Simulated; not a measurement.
# SiC/TaN: a contact from a semiconductor to a metal, part 5 of 6

Is SiC/TaN a contact for electrons or for holes? The semiconductor is SiC zinc blende(111), undoped, with its far face capped by hydrogen, and the metal is TaN rock salt(111), in direct contact. After relaxation the nearest pair at the metal is Ta–Si at 3.00 Å, at a slant. The common net has a side of 3.097 Å, which strains the semiconductor by +0.0 % and the metal by -0.9 %, against typed lattice constants near PBE's. The first steps treat the bulk crystals alone.

PBE DFT, plane waves, PAW files (the session's first sound run).

So far. Step 4 (Relaxation): The largest force component on a free atom ends at 0.020 eV/Å. At one or more of this run's solves the program warned of density in the dipole ramp over its bound, where dipole, forces and levels can be off. Step 5 (T(E) from the semiconductor into the metal, atomic …): The semiconductor's channels close between -0.65 and +0.80 eV. In the worse lead the potential repeats within 12 meV, which the program lets pass.

## (6) T(E) from the semiconductor into the metal, atomic planes in the barrier 10, gap between the electrodes 15.12 Å

Level of this step: PBE DFT, plane waves, PAW files; ballistic transmission by layer matching between semi-infinite leads.

System of this step: SiC/TaN. The cell holds 50 atoms: 15 C, 15 Si, 10 Ta, 9 N and 1 H. Its edges and angles: a = 3.097 Å, b = 3.097 Å, c = 90.676 Å, α = 90.0°, β = 90.0°, γ = 120.0°. Regions: left electrode, 20 atoms (10 C and 10 Si); barrier, 10 atoms (5 C and 5 Si); right electrode, 19 atoms (10 Ta and 9 N). Vacuum lies along c.

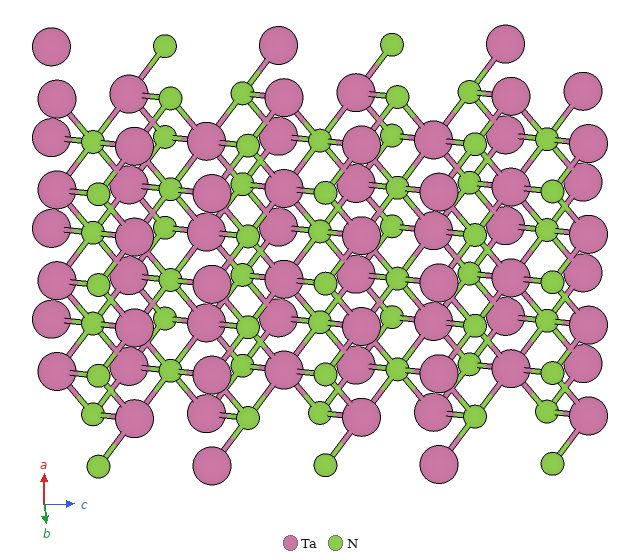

The cell of this step (carbon orange, silicon blue, tantalum pink, nitrogen green, hydrogen grey). Drawn is a stretch of 18 Å of the 63 Å that the atoms span along c, seen along the normal of the ac plane, with neighbouring cells across it. Bonds to atoms that aren't drawn are left out.

More semiconductor under the metal, by copies of a relaxed pair of planes.

Input file input.yaml:

```yaml
crystal:
  lattice:
    - [3.097, 0.0, 0.0]
    - [-1.5485, 2.6820806755, 0.0]
    - [0.0, 0.0, 90.6760252179]
  atoms:
    - { symbol: C, position: [0.66666667, 0.33333333, 0.1665269289] }
    - { symbol: Si, position: [0.0, 0.0, 0.1734980034] }
    - { symbol: C, position: [0.0, 0.0, 0.1944138198] }
    - { symbol: Si, position: [0.33333333, 0.66666667, 0.2013848944] }
    - { symbol: C, position: [0.33333333, 0.66666667, 0.2223007108] }
    - { symbol: Si, position: [0.66666667, 0.33333333, 0.2292717854] }
    - { symbol: C, position: [0.66666667, 0.33333333, 0.2501876018] }
    - { symbol: Si, position: [0.0, 0.0, 0.2571586764] }
    - { symbol: C, position: [0.0, 0.0, 0.2780744928] }
    - { symbol: Si, position: [0.33333333, 0.66666667, 0.2850455674] }
    - { symbol: C, position: [0.33333333, 0.66666667, 0.3059613838] }
    - { symbol: Si, position: [0.66666667, 0.33333333, 0.3129324584] }
    - { symbol: C, position: [0.66666667, 0.33333333, 0.3338482748] }
    - { symbol: Si, position: [0.0, 0.0, 0.3408193494] }
    - { symbol: C, position: [0.0, 0.0, 0.3617351658] }
    - { symbol: Si, position: [0.33333333, 0.66666667, 0.3687062404] }
    - { symbol: C, position: [0.33333333, 0.66666667, 0.3896220568] }
    - { symbol: Si, position: [0.66666667, 0.33333333, 0.3965931314] }
    - { symbol: C, position: [0.66666667, 0.33333333, 0.4175049727] }
    - { symbol: Si, position: [0.0, 0.0, 0.424475052] }
    - { symbol: C, position: [0.0, 0.0, 0.4453931309] }
    - { symbol: Si, position: [0.33333333, 0.66666667, 0.452360808] }
    - { symbol: C, position: [0.33333333, 0.66666667, 0.473289893] }
    - { symbol: Si, position: [0.66666667, 0.33333333, 0.4802231456] }
    - { symbol: C, position: [0.66666667, 0.33333333, 0.5012020393] }
    - { symbol: Si, position: [0.0, 0.0, 0.5081352919] }
    - { symbol: C, position: [0.0, 0.0, 0.5291141856] }
    - { symbol: Si, position: [0.33333333, 0.66666667, 0.5360474383] }
    - { symbol: C, position: [0.33333333, 0.66666667, 0.5570263319] }
    - { symbol: Si, position: [0.66666667, 0.33333333, 0.5646672927] }
    - { symbol: Ta, position: [0.0, 0.0, 0.5912369297] }
    - { symbol: "N", position: [0.33333333, 0.66666667, 0.6044777657] }
    - { symbol: Ta, position: [0.66666667, 0.33333333, 0.6181738551] }
    - { symbol: "N", position: [0.0, 0.0, 0.6323882499] }
    - { symbol: Ta, position: [0.33333333, 0.66666667, 0.6466026447] }
    - { symbol: "N", position: [0.66666667, 0.33333333, 0.6608170395] }
    - { symbol: Ta, position: [0.0, 0.0, 0.6750314343] }
    - { symbol: "N", position: [0.33333333, 0.66666667, 0.6892458291] }
    - { symbol: Ta, position: [0.66666667, 0.33333333, 0.7034602239] }
    - { symbol: "N", position: [0.0, 0.0, 0.7176746187] }
    - { symbol: Ta, position: [0.33333333, 0.66666667, 0.7318890135] }
    - { symbol: "N", position: [0.66666667, 0.33333333, 0.7461034083] }
    - { symbol: Ta, position: [0.0, 0.0, 0.7603178031] }
    - { symbol: "N", position: [0.33333333, 0.66666667, 0.7745321979] }
    - { symbol: Ta, position: [0.66666667, 0.33333333, 0.7887465927] }
    - { symbol: "N", position: [0.0, 0.0, 0.8029609875] }
    - { symbol: Ta, position: [0.33333333, 0.66666667, 0.8171753823] }
    - { symbol: "N", position: [0.66666667, 0.33333333, 0.8313897771] }
    - { symbol: Ta, position: [0.0, 0.0, 0.8456041719] }
    - { symbol: H, position: [0.66666667, 0.33333333, 0.1543958281] }
kpoints:
  mp_grid: { grid: [12, 12, 1] }
scf:
  occupations: { method: fermi_dirac, width: 0.1 }
  max_iter: 150
hamiltonian:
  xc: pbe
efield:
  axis: 3
  dipole_correction: true
output:
  transmission:
    kmesh: [18, 18]
    e_range: [-2.5, 2.5]
    de: 0.05
    leads: [[8, 10], [39, 41]]
  dos: { projected: true, e_range: [-6, 5], de: 0.05 }
  write_potential: true
  write_density: true
  volumetric_format: npy
```

Started as:

```bash
$ dft run input.yaml --threads 4 --pin off --max-ram 12288MiB --backend cpu --events-out ev --progress --plain --runs-dir out
```

Numbers of over 12 decimals in the logs are rounded to 6 here.

Log:

```text
[...]
Crystal: 50 atoms, lattice volume = 753.192 Å³
Basis set: ecut = 420 eV, 14667 PW (Γ)
Bands: 198, of which v1, the nominal top of the filled ones, is band 148 counted from 1 (147 counted from 0)
Symmetry: 6 space group operations
[...]
k-points: 19 of 144 (time reversal used)
[...]
SCF iter   1: F=—  HF=-116115.210951 eV  |F-HF|=—  |Δ(HF+E_count)|=         —  Δρ=7.82e-3  dr2=6.46e1  ethr=1.77e-3  p=-0.156 e·Å  D=-3.75e-2 V/Å  ΔV_dip=3.40 eV  dr2_dipole=1.75e1  V_vac-E_F(+/−)=5.79/2.39 eV  ⟨swp⟩=9.3  Hψ=20661  notcnv=0  defer=167
[...]
SCF iter  22: F=-116114.903949 eV  HF=-116114.903949 eV  |F-HF|=2.63e-8  |Δ(HF+E_count)|=  2.04e-10  Δρ=9.45e-7  dr2=3.46e-8  ethr=3.38e-11  p=-0.067 e·Å  D=-1.61e-2 V/Å  ΔV_dip=1.46 eV  dr2_dipole=1.16e-10  V_vac-E_F(+/−)=4.99/3.53 eV  ⟨swp⟩=27.2  Hψ=13989  notcnv=0
SCF 1 converged in 22 iterations: F = -116114.903949 eV  dr2 = 3.46e-8
[...]
transmission: 218 of 2146 steps passed
transmission: 430 of 2146 steps passed
[...]
transmission: 2146 of 2146 steps passed
[...]
SCF converged after 22 iterations
Free energy (F): -116114.903949 eV
[...]
Internal energy: -116114.583804 eV  (E = F + TS)
E sigma→0 (E₀):  -116114.743877 eV
Entropy (-TS):   -0.320145 eV (-6.403 meV/atom)
Fermi energy:    8.889519 eV
Dipole field:    D = -0.016110 V/Å  (p = -0.067056 e·Å, saw-weighted, corrected)
Work function:   Φ+ = 4.9872 eV   Φ− = 3.5264 eV
[...]
--- Band table (eV; the first three rows and the last of 19) ---
  k-point 0: bands = [... 144 lower, 8.1645, 8.1645, 8.1846, 8.2120, 8.2120, 8.2620, 8.2620, 8.5055, ... 46 higher]
  k-point 1: bands = [... 144 lower, 8.0567, 8.1039, 8.1602, 8.1712, 8.1931, 8.2096, 8.2391, 8.4457, ... 46 higher]
  k-point 2: bands = [... 144 lower, 7.9688, 7.9984, 8.1116, 8.2664, 8.3452, 8.4850, 8.6924, 8.7309, ... 46 higher]
  k-point 18: bands = [... 144 lower, 8.4845, 8.5823, 8.6721, 8.9037, 9.1890, 9.2794, 9.2820, 9.6157, ... 46 higher]
--- Transmission ---
  basis      : 73 plane waves across, 58 finite elements along
  points     : 37, standing for a mesh of 18 x 18
[...]
channels       : 0.000000e0 a spin
[...]
slowest decay  : 0.1796 /Å at (0.0000, 0.0000)
[...]
channels       : 1.796296e0 a spin
[...]
slowest decay  : 0.0342 /Å at (0.3333, 0.3333)
  junction   : crystal 0 to crystal 1, 34.06 to 63.92 Å
    transmission   : 0.000000e0 a spin
[...]
```

Wall time 7.3 min (4 threads of Arm Neoverse V1, shared host); peak memory 4.9 GiB; 29 min of CPU time.

Numbers from this step:

* free energy: -116114.9039 eV
* Fermi energy: 8.890 eV
* potential step in the lower lead: 2.5 meV
* work function, lower face: 3.526 eV
* dipole moment: -0.06706 e·Å
* dipole field: -0.01611 V/Å

One spin. Transmission, zone mean against energy, zero at the Fermi level:

```csv
energy (eV),"transmission, zone mean"
-2.5000,0.229
-2.2500,0.317
-2.0000,0.461
-1.9000,0.473
-1.7500,0.402
-1.5000,0.342
-1.2500,0.249
-1.0000,0.165
-0.7500,0.0413
-0.5000,0
-0.2500,0
0.0000,0
0.2500,0
0.5000,0
0.7500,3.6e-5
1.0000,0.00132
1.2500,0.00937
1.5000,0.0334
1.7500,0.0442
2.0000,0.0479
2.2500,0.112
2.5000,0.129
```

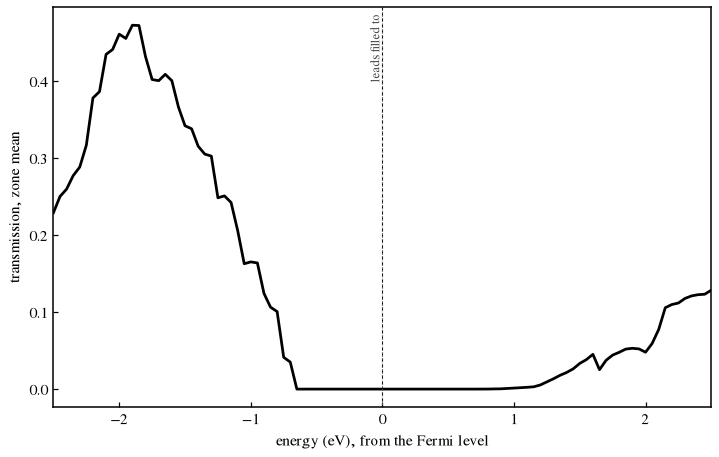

Transmission, zone mean against energy.

One spin. Open channels, zone mean against energy, zero at the Fermi level:

```csv
energy (eV),lower lead,upper lead
-2.5000,1.67,0.880
-2.2500,1.56,0.938
-2.0000,1.35,1.07
-1.7500,1.13,1.11
-1.5000,0.75,1.30
-1.2500,0.472,1.41
-1.0000,0.306,1.56
-0.7500,0.0648,1.56
-0.5000,0,1.74
-0.2500,0,1.80
0.0000,0,1.80
0.2500,0,1.86
0.5000,0,1.88
0.7500,0.00926,2.17
1.0000,0.0648,2.21
1.2500,0.120,2.56
1.5000,0.176,2.69
1.7500,0.213,2.83
2.0000,0.306,2.49
2.2500,0.361,2.46
2.5000,0.528,2.35
```

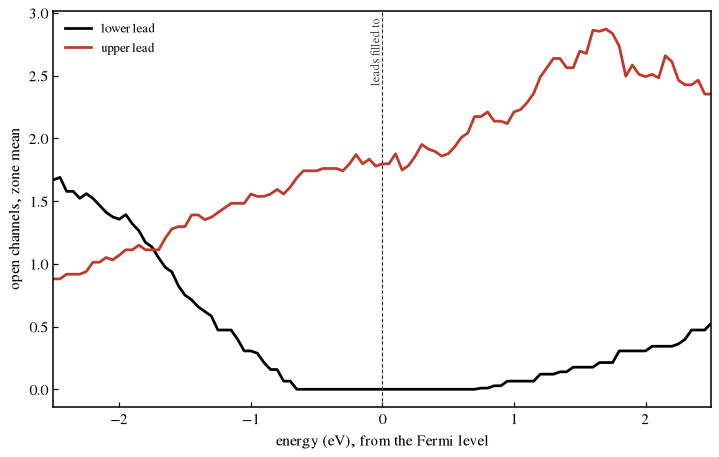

Open channels, zone mean against energy.

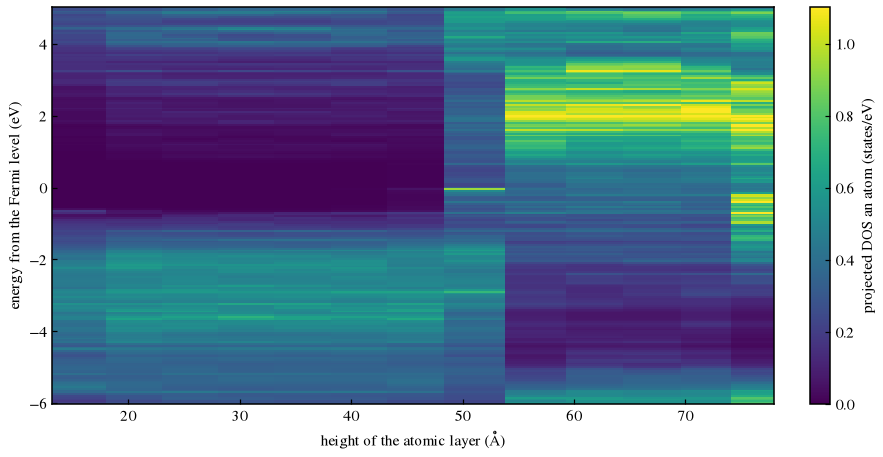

Projected DOS an atom over height of the atomic layer and energy from the Fermi level. Layers: H C Si C Si C Si C Si C Si C Si C Si C Si C Si C Si C Si C Si C Si C Si C Si Ta N Ta N Ta N Ta N Ta N Ta N Ta N Ta N Ta N Ta; projections on atoms miss part of the total, and the computed bands can run out at the top of the range; a column is the mean of 4 neighbouring layers, the last of those left over.

The semiconductor's channels close between -0.70 and +0.75 eV. In the worse lead the potential repeats within 12 meV, which the program lets pass.

## (7) The contact's transmission, atomic planes in the barrier 14, gap between the electrodes 20.18 Å

System of this step: SiC/TaN. The cell holds 54 atoms: 17 C, 17 Si, 10 Ta, 9 N and 1 H. Cell: a = 3.097 Å, b = 3.097 Å, c = 95.738 Å, α = 90.0°, β = 90.0°, γ = 120.0°. Regions: left electrode, 20 atoms (10 C and 10 Si); barrier, 14 atoms (7 C and 7 Si); right electrode, 19 atoms (10 Ta and 9 N). Vacuum lies along c.

More semiconductor under the metal, by copies of a relaxed pair of planes.

Input file input.yaml:

```yaml
crystal:
  lattice:
    - [3.097, 0.0, 0.0]
    - [-1.5485, 2.6820806755, 0.0]
    - [0.0, 0.0, 95.7379501848]
  atoms:
    - { symbol: C, position: [0.66666667, 0.33333333, 0.1577221987] }
    - { symbol: Si, position: [0.0, 0.0, 0.1643246937] }
    - { symbol: C, position: [0.0, 0.0, 0.1841346341] }
    - { symbol: Si, position: [0.33333333, 0.66666667, 0.1907371291] }
    - { symbol: C, position: [0.33333333, 0.66666667, 0.2105470696] }
    - { symbol: Si, position: [0.66666667, 0.33333333, 0.2171495646] }
    - { symbol: C, position: [0.66666667, 0.33333333, 0.2369595051] }
    - { symbol: Si, position: [0.0, 0.0, 0.243562] }
    - { symbol: C, position: [0.0, 0.0, 0.2633719405] }
    - { symbol: Si, position: [0.33333333, 0.66666667, 0.2699744355] }
    - { symbol: C, position: [0.33333333, 0.66666667, 0.289784376] }
    - { symbol: Si, position: [0.66666667, 0.33333333, 0.296386871] }
    - { symbol: C, position: [0.66666667, 0.33333333, 0.3161968115] }
    - { symbol: Si, position: [0.0, 0.0, 0.3227993064] }
    - { symbol: C, position: [0.0, 0.0, 0.3426092469] }
    - { symbol: Si, position: [0.33333333, 0.66666667, 0.3492117419] }
    - { symbol: C, position: [0.33333333, 0.66666667, 0.3690216824] }
    - { symbol: Si, position: [0.66666667, 0.33333333, 0.3756241774] }
    - { symbol: C, position: [0.66666667, 0.33333333, 0.395430353] }
    - { symbol: Si, position: [0.0, 0.0, 0.4020319052] }
    - { symbol: C, position: [0.0, 0.0, 0.4218439886] }
    - { symbol: Si, position: [0.33333333, 0.66666667, 0.4284432657] }
    - { symbol: C, position: [0.33333333, 0.66666667, 0.4482657733] }
    - { symbol: Si, position: [0.66666667, 0.33333333, 0.454832446] }
    - { symbol: C, position: [0.66666667, 0.33333333, 0.4747021288] }
    - { symbol: Si, position: [0.0, 0.0, 0.4812688015] }
    - { symbol: C, position: [0.0, 0.0, 0.5011384842] }
    - { symbol: Si, position: [0.33333333, 0.66666667, 0.507705157] }
    - { symbol: C, position: [0.33333333, 0.66666667, 0.5275748397] }
    - { symbol: Si, position: [0.66666667, 0.33333333, 0.5341415125] }
    - { symbol: C, position: [0.66666667, 0.33333333, 0.5540111952] }
    - { symbol: Si, position: [0.0, 0.0, 0.5605778679] }
    - { symbol: C, position: [0.0, 0.0, 0.5804475507] }
    - { symbol: Si, position: [0.33333333, 0.66666667, 0.5876845131] }
    - { symbol: Ta, position: [0.66666667, 0.33333333, 0.6128493413] }
    - { symbol: "N", position: [0.0, 0.0, 0.6253900985] }
    - { symbol: Ta, position: [0.33333333, 0.66666667, 0.6383620385] }
    - { symbol: "N", position: [0.66666667, 0.33333333, 0.6518248797] }
    - { symbol: Ta, position: [0.0, 0.0, 0.6652877209] }
    - { symbol: "N", position: [0.33333333, 0.66666667, 0.6787505621] }
    - { symbol: Ta, position: [0.66666667, 0.33333333, 0.6922134033] }
    - { symbol: "N", position: [0.0, 0.0, 0.7056762445] }
    - { symbol: Ta, position: [0.33333333, 0.66666667, 0.7191390858] }
    - { symbol: "N", position: [0.66666667, 0.33333333, 0.732601927] }
    - { symbol: Ta, position: [0.0, 0.0, 0.7460647682] }
    - { symbol: "N", position: [0.33333333, 0.66666667, 0.7595276094] }
    - { symbol: Ta, position: [0.66666667, 0.33333333, 0.7729904506] }
    - { symbol: "N", position: [0.0, 0.0, 0.7864532918] }
    - { symbol: Ta, position: [0.33333333, 0.66666667, 0.7999161331] }
    - { symbol: "N", position: [0.66666667, 0.33333333, 0.8133789743] }
    - { symbol: Ta, position: [0.0, 0.0, 0.8268418155] }
    - { symbol: "N", position: [0.33333333, 0.66666667, 0.8403046567] }
    - { symbol: Ta, position: [0.66666667, 0.33333333, 0.8537674979] }
    - { symbol: H, position: [0.66666667, 0.33333333, 0.1462325021] }
kpoints:
  mp_grid: { grid: [12, 12, 1] }
scf:
  occupations: { method: fermi_dirac, width: 0.1 }
  max_iter: 150
hamiltonian:
  xc: pbe
efield:
  axis: 3
  dipole_correction: true
output:
  transmission:
    kmesh: [18, 18]
    e_range: [-2.5, 2.5]
    de: 0.05
    leads: [[8, 10], [43, 45]]
  dos: { projected: true, e_range: [-6, 5], de: 0.05 }
  write_potential: true
  write_density: true
  volumetric_format: npy
```

Log:

```text
[...]
Crystal: 54 atoms, lattice volume = 795.238 Å³
Basis set: ecut = 420 eV, 15487 PW (Γ)
Bands: 210, of which v1, the nominal top of the filled ones, is band 156 counted from 1 (155 counted from 0)
Symmetry: 6 space group operations
[...]
k-points: 19 of 144 (time reversal used)
[...]
slowest decay  : 0.1874 /Å at (0.0000, 0.0000)
  crystal 1  : Ta1N1, at the sites [43, 45], period 2.5778 Å, over 21.91 Å; its Hamiltonian steps by up to 15.3 meV
[...]
channels       : 1.777778e0 a spin
[...]
slowest decay  : 0.0330 /Å at (0.3333, 0.3333)
  junction   : crystal 0 to crystal 1, 36.59 to 71.29 Å
    transmission   : 0.000000e0 a spin
[...]
[key lines of the parts left out:]
SCF converged after 22 iterations
Free energy (F): -117889.223765 eV
Fermi energy:    8.976550 eV
Dipole field:    D = -0.015893 V/Å  (p = -0.069846 e·Å, saw-weighted, corrected)
Work function:   Φ+ = 4.9855 eV   Φ− = 3.4639 eV
```

Elapsed: 9.2 min, on 4 threads; peak memory 5.4 GiB; 36 min of CPU time.

The semiconductor's channels close between -0.75 and +0.65 eV. In the worse lead the potential repeats within 15 meV, which the program lets pass.

## (8) Comparing the runs

Times are for 4 threads of Arm Neoverse V1, shared host. The series side by side:

```csv
no.,gap between the electrodes (Å),potential step in the lower lead (meV),time,memory (GiB)
1,10.06,3.6,6.2 min,4.4
2,15.12,2.5,7.3 min,4.9
3,20.18,1.7,9.2 min,5.4
```

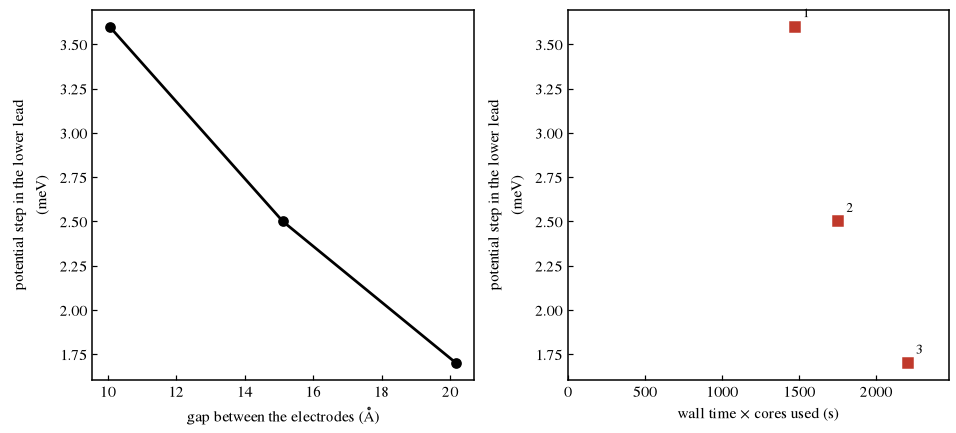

The series as plots; the last panel sets the first result against cost, with the runs numbered as in the table.

The runs together. The transmission, zone mean by energy, zero at the Fermi level:

```csv
energy (eV),10.06,15.12,20.18
-2.5000,0.225,0.229,0.215
-2.2500,0.312,0.317,0.321
-2.0000,0.470,0.461,0.453
-1.9500,0.484,0.456,0.465
-1.9000,0.485,0.473,0.449
-1.8500,0.494,0.473,0.434
-1.7500,0.435,0.402,0.387
-1.5000,0.370,0.342,0.323
-1.2500,0.283,0.249,0.253
-1.0000,0.191,0.165,0.153
-0.7500,0.0959,0.0413,0.00253
-0.5000,0,0,0
-0.2500,0,0,0
0.0000,0,0,0
0.2500,0,0,0
0.5000,0,0,0
0.7500,0,3.6e-5,3.9e-5
1.0000,9.1e-4,0.00132,0.00121
1.2500,0.00749,0.00937,0.00860
1.5000,0.0316,0.0334,0.0320
1.7500,0.0443,0.0442,0.0482
2.0000,0.0490,0.0479,0.0482
2.2500,0.113,0.112,0.113
2.5000,0.128,0.129,0.127
```

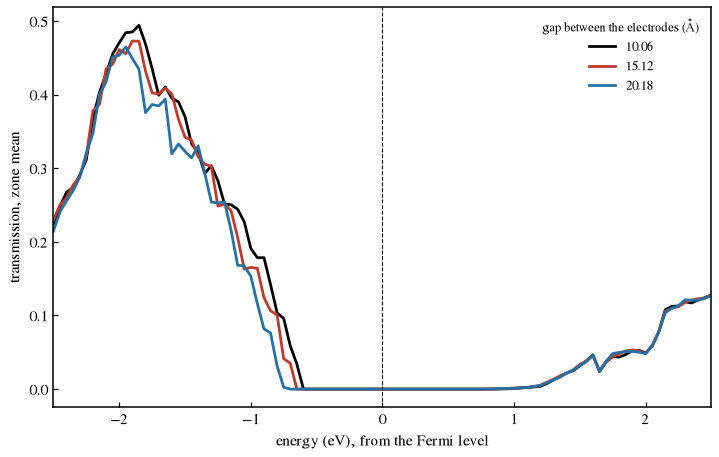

Transmission, zone mean, plotted against energy.

(Continued in part 6 of 6.)

[Logs are printed without paths, hosts, clocks, repeated set-up lines and the standing remarks that a program may print on its own settings, such as how far it seeks lower states.]

[Hosts, paths, dates, database ids (printed as entryN), source tags and the programs' standing remarks are cut or masked in the printed files.]
